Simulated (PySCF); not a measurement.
**Atomic calculation, with input and output: Ar³⁺**

Ar³⁺, configuration 1s2 2s2 2p6 3s2 3p3, multiplicity 4. Computed at this level: unrestricted PBE, aug-cc-pCVTZ-DK, spin-free X2C-1e, Gaussian nucleus (PySCF).

### Key numbers

- outcome: converged
- total energy: −526.078240 hartree
- ⟨S²⟩: 3.750
- SCF iterations: 5
- hardware: 1 CPU thread, shared host

### Input file
```python
from pyscf import gto, scf, dft, mp, cc
import basis_set_exchange as bse
mol = gto.M(atom="Ar 0 0 0", charge=3, spin=3, symmetry="D2h",
            basis=gto.basis.parse(bse.get_basis("aug-cc-pCVTZ-DK", elements=["Ar"], fmt="nwchem")),
            nucmod="G")
mf = dft.UKS(mol, xc="PBE").sfx2c1e()
mf.irrep_nelec = {'Ag': (3, 3), 'B1u': (2, 1), 'B2u': (2, 1), 'B3u': (2, 1)}
mf.kernel()
```

The script is an equivalent of what the driver set up; the driver started from orbitals of its own, so the log can be shorter than this script's would be, and it computed the properties (radii, ⟨L²⟩, response) afterwards. It held the occupations shell by shell, which the script's counts by irreducible representation don't always enforce.

### The program's output (extracts)
```
damping factor = 0
level_shift factor = 0
DIIS = <class 'pyscf.scf.diis.CDIIS'>
diis_start_cycle = 1
diis_space = 10
diis_damp = 0
SCF conv_tol = 1e-09
SCF conv_tol_grad = None
number electrons alpha = 9  beta = 6
XC functionals = PBE
    J. P. Perdew, K. Burke, and M. Ernzerhof.,  Phys. Rev. Lett. 77, 3865 (1996)
    J. P. Perdew, K. Burke, and M. Ernzerhof.,  Phys. Rev. Lett. 78, 1396 (1997)
    J. P. Perdew, K. Burke, and M. Ernzerhof.,  Phys. Rev. Lett. 77, 3865 (1996)
    J. P. Perdew, K. Burke, and M. Ernzerhof.,  Phys. Rev. Lett. 78, 1396 (1997)
cycle= 1 E= -526.078223654679  delta_E= -0.00813  |g|= 0.0112  |ddm|= 0.211
cycle= 2 E= -526.078239270898  delta_E= -1.56e-05  |g|= 0.00208  |ddm|= 0.0133
cycle= 3 E= -526.078239742375  delta_E= -4.71e-07  |g|= 0.000101  |ddm|= 0.00173
cycle= 4 E= -526.078239743207  delta_E= -8.32e-10  |g|= 3.92e-05  |ddm|= 9.02e-05
cycle= 5 E= -526.078239743377  delta_E= -1.7e-10  |g|= 1.33e-06  |ddm|= 2.68e-05
converged SCF energy = -526.078239743377  <S^2> = 3.7502676  2S+1 = 4.0001338
```

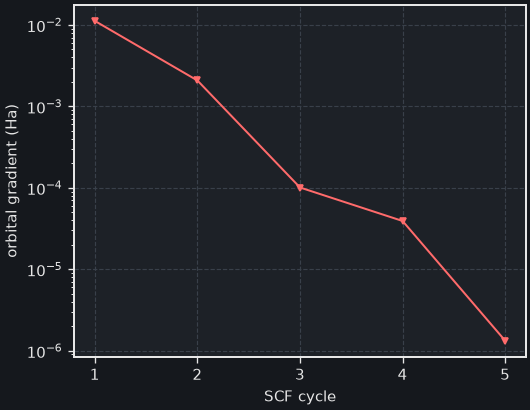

Fig. 1: Convergence: orbital gradient against the SCF cycle. The residual falls at every step. It goes from 0.011 to 1.3×10⁻⁶ in 5 steps.

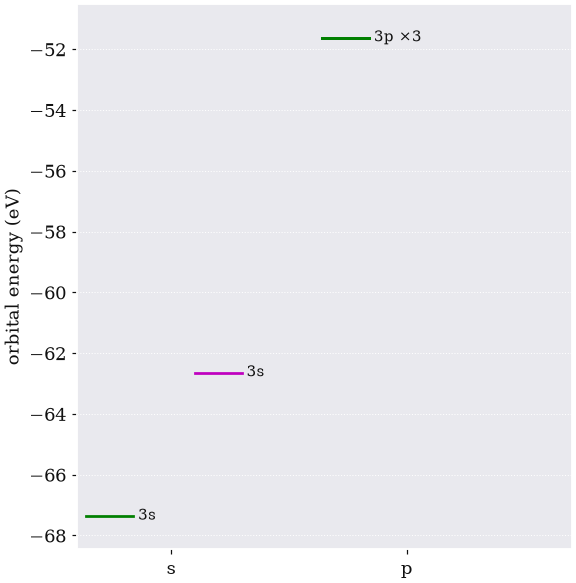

Fig. 2: Orbital energies of the mean field, from the top down to −67.4 eV, by angular momentum, α spin at the left of each column and β at the right; ×n counts the orbitals under one label. The highest filled orbital is 3p α at −51.6 eV, the lowest empty one p β at −47.1 eV.
